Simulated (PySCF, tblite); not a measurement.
**C₇H₇ClO₃: geometry, infrared bands and NMR shifts**

Wanted: the infrared bands and NMR shifts of C₇H₇ClO₃ (`COc1oc(C(=O)Cl)cc1C`), by calculation.

The runs use tblite 0.8.0 and PySCF 2.14.0, with density-fitted response routines of our own; the level of theory stands in each step. All values are computed, except where a source is named. Atoms count from 0, in the outputs and in this text.

## 1. The molecule as given

18 atoms, charge 0, multiplicity 1; geometry from: force field or distance geometry start.

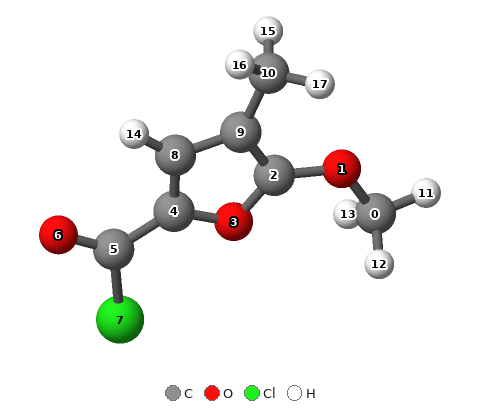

As it starts; carbon grey, oxygen red, chlorine green, hydrogen white, atoms numbered.

## 2. Geometry optimisation with GFN2-xTB

The job: settings as JSON, then the geometry in Å.

```
{"job": {"kind": "relax", "xc": "GFN2-xTB", "basis": "xTB"}, "charge": 0, "multiplicity": 1}
C     -2.655600     1.186600    -0.470900
O     -1.910900     0.059700    -0.083500
C     -0.514900     0.069400    -0.031000
O      0.283400     1.079100    -0.343500
C      1.536400     0.704200    -0.166700
C      2.751400     1.479000    -0.390200
O      3.912400     1.021600    -0.202400
Cl     2.547700     3.146700    -0.934700
C      1.560600    -0.612000     0.258100
C      0.225400    -1.019200     0.352000
C     -0.296100    -2.352400     0.765100
H     -3.738900     0.894300    -0.653400
H     -2.579200     2.036400     0.240300
H     -2.283800     1.477900    -1.482800
H      2.442000    -1.201600     0.485100
H     -0.477200    -2.949900    -0.134800
H      0.429300    -2.809400     1.475500
H     -1.240900    -2.204100     1.306200
```

Command:

```sh
> OMP_NUM_THREADS=1 python probes_run.py task.json out
```

One launch serves the whole session: the jobs run in the order shown.

**Question.** This job is followed by: GFN2-xTB harmonic vibrations, gas phase; GIAO PBE0/pcSseg-1 NMR shielding, non-relativistic, gas phase. Predict these results of the whole session: strongest single infrared mode (GFN2-xTB); zero-point energy (GFN2-xTB); ¹³C shifts against TMS (PBE0/pcSseg-1); ¹H shifts against TMS (PBE0/pcSseg-1, means over atoms taken as alike); ¹⁷O shifts against H2O (PBE0/pcSseg-1); ³⁵Cl shifts against HCl (PBE0/pcSseg-1); surface potential, least and greatest.

As calculated:

```
                                                              quantity                                              value
                             strongest single infrared mode (GFN2-xTB)                              1785 cm⁻¹, 626 km/mol
                                          zero-point energy (GFN2-xTB)                                      79.5 kcal/mol
                                ¹³C shifts against TMS (PBE0/pcSseg-1)  168.6, 160.0, 138.9, 136.1, 107.1, 57.4, 10.2 ppm
¹H shifts against TMS (PBE0/pcSseg-1, means over atoms taken as alike)                               7.62, 4.26, 2.17 ppm
                                ¹⁷O shifts against H2O (PBE0/pcSseg-1)                            499.1, 286.6, 109.4 ppm
                               ³⁵Cl shifts against HCl (PBE0/pcSseg-1)                                            402 ppm
                                 surface potential, least and greatest                                 -1.63 V and 1.29 V
```

What this shows: The optimisation took 54 steps and gained 0.628 eV; among the close pairs (by a distance rule), O1–C2 changed most, from 1.397 to 1.328 Å. The lowest mode is imaginary (22i cm⁻¹), so the xTB geometry is not a minimum. The strongest single mode, at 1785 cm⁻¹, moves mainly C5 and O6. Unscaled tight-binding wavenumbers are off by several per cent, some by more. Its intensities can rank the bands wrongly. NICS(1)zz of -20 ppm above the planar ring from C2 marks a diatropic (aromatic) ring current. By nearest atom (PBE0/pcSseg-1), the HOMO sits on C4 26 %; C2, C9 about 18 % each and the LUMO on C5 23 %; C8 18 %.

Wall-clock times with 18 atoms in the input: PBE0/pcSseg-1 NMR shielding in PySCF, 64 s, on one thread of Intel Xeon Platinum 8375C. Each time covers all that its run computed. The hosts were shared with other jobs, which can slow a run.
